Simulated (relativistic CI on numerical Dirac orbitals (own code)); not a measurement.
## Relativistic CI calculation, with input and output: Ta⁴⁺

- system: Ta⁴⁺.
- method: Dirac-Coulomb-Breit CI, KLI orbitals optimised for each configuration, model QED (radiative potential, 1s self-energy scaled to tabulated hydrogen-like ionisation energies), one configuration in a parametric crystal field (relativistic CI on numerical Dirac orbitals, in-house)

**Input**
```
atom Ta  Z=73  charge=4  electrons=69
nucleus A=181  rms_radius_fm=5.3507
hamiltonian dirac-coulomb  breit=on  qed=on  c_scale=1
orbitals kli  potential=per-configuration
slater_scale 1
correlation none
mixing on
configurations
  [Xe] 4f14 5d
end
crystal_field Td 10Dq=-21900
```

The program writes its results to a structured record and prints no log; tables and figures of this report are taken from that record.

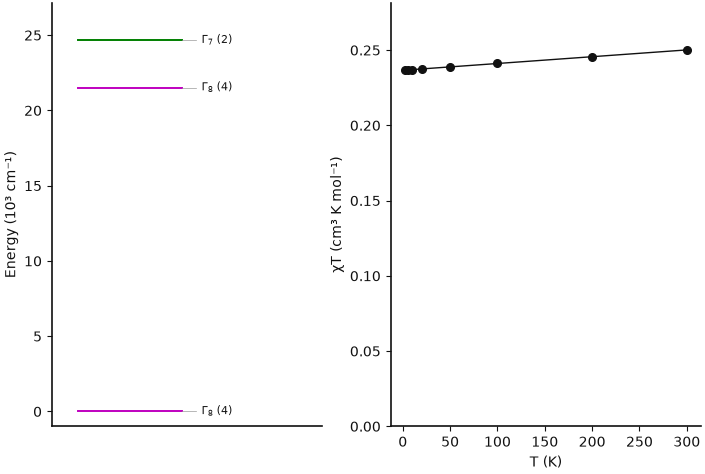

Fig. 1: Ta⁴⁺ (5d) in a field of Td symmetry with 10Dq = −21,900 cm⁻¹. Labels give the double-group representation and, in brackets, the degeneracy; the lowest 3 of 3 levels are drawn. One open-shell configuration in a parametric field without covalency; powder susceptibility by Van Vleck's formula. The ground level is Γ₈, a quartet, with total spin S = 0.50 (from expectation values). The next level lies at 21,500 cm⁻¹ (Γ₈). The field lowers the ground state by 9,990 cm⁻¹ against the free ion. χT is 0.237 cm³ K mol⁻¹ at 2 K, 0.239 at 50 K and 0.250 at 300 K, an effective moment of 1.41 μB at room temperature.

**Key numbers**

| quantity | value |
| --- | --- |
| outcome | converged |
| levels computed | 3 |
| hardware | 1 CPU thread, shared host |
